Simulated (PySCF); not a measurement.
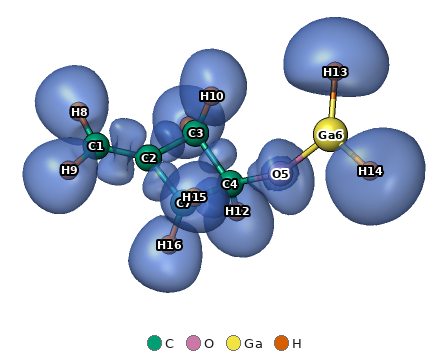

The picture shows: C$_{5}$H$_{9}$GaO (SMILES C=C1CC([O][GaH2])C1). Isosurface of the ELF at 0.75 (blue), seen at a tilt. Only the valence region is drawn (cores and ρ < 0.01 e/Å³ removed).

Geometry: GFN2-xTB.

Theory: B3LYP/def2-SVPD, SCF density, gas phase (PySCF).

Input

```
{"job": {"kind": "uv", "xc": "B3LYP", "basis": "def2-SVPD", "nstates": 8, "ntriplets": 3}, "charge": 0, "multiplicity": 1}
C     -2.399641     1.288909    -0.285395
C     -1.346348     0.509616    -0.163203
C     -0.245533     0.095966    -1.101411
C      0.190734    -0.961278    -0.062518
O      1.529793    -0.938686     0.330731
Ga     3.123822    -0.337500     0.395220
C     -0.816124    -0.360040     0.944425
H     -2.610154     1.814883    -1.201246
H     -3.093641     1.433727     0.525113
H      0.520276     0.866053    -1.228248
H     -0.548291    -0.277047    -2.078435
H     -0.071334    -1.981963    -0.361214
H      3.717017     0.668378    -0.633232
H      3.872718    -0.960881     1.581726
H     -0.311372     0.204559     1.730397
H     -1.519519    -1.055751     1.398331
```

Run with:

```sh
OMP_NUM_THREADS=1 python probes_run.py task.json out
```

Question: Where are the electrons localised?

Answer: The surface consists of five regions between bonded C–C atoms (shared pairs), nine regions around hydrogen nuclei and one region on O in which the atom's valence shell and bonds are merged.

Values along some short contacts:
C–C (1.32 Å): the ELF peaks at about 0.90 between the atoms (a short, multiple covalent bond). C–O (1.40 Å): the ELF peaks at about 0.90 between the atoms; a shared but strongly polarised pair.

The TDDFT B3LYP/def2-SVPD run behind this (16 atoms in its input) took 1.8 min of wall time on one thread of Arm Neoverse N1, with a peak memory of 0.89 GiB. The host was shared, so the time is rough.
